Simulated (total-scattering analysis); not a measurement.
# From S(Q) to G(r): range and window, shown on liquid CaAl₂O₄

119 atoms of liquid CaAl₂O₄ at 2200 K were simulated by ab initio molecular dynamics, DFT, PBE, plane waves, PAW, Langevin thermostat, no spin, fixed volume, run in the unnamed code. The density is 2.70 g/cm³, the mean pressure 2.5 GPa. All curves are averages over 3.3 ps. That is long enough for bond lengths and angles, too short for slow changes of the network. It starts from the last frame of a classical run.

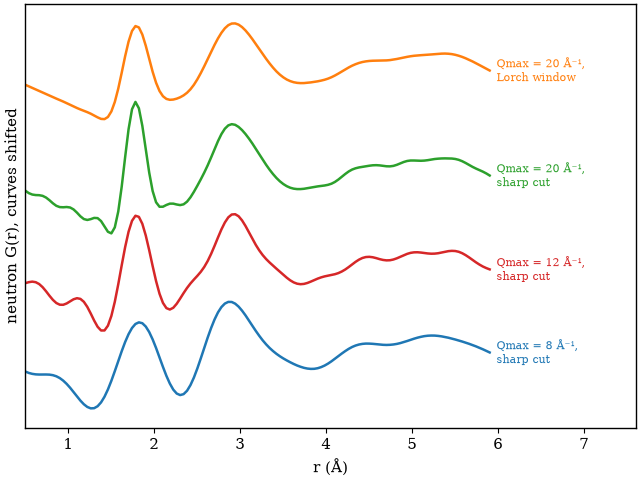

G(r) is the sine transform of Q(S(Q) − 1), and S(Q) is only known up to some Qmax. With a sharp cut and a larger Qmax narrow peaks get sharper: the one at 1.78 Å rises from 0.6 Å⁻² at 8 Å⁻¹ to 1.6 Å⁻² at 20 Å⁻¹. A sharp cut also leaves ripples where there are no pairs, well below the first peak at 1.78 Å. A Lorch window, which fades S(Q) − 1 out towards Qmax, takes most of them away and widens the peaks in return.

Measured cost: 24 min on 1 × NVIDIA GB200 (shared by up to 3 runs) with 16 threads of Arm Neoverse V2, shared host (unnamed code, dynamics of 2917 steps, PBE, CaAl2O4, 119 atoms, k-mesh 1×1×1, cutoff 420 eV).
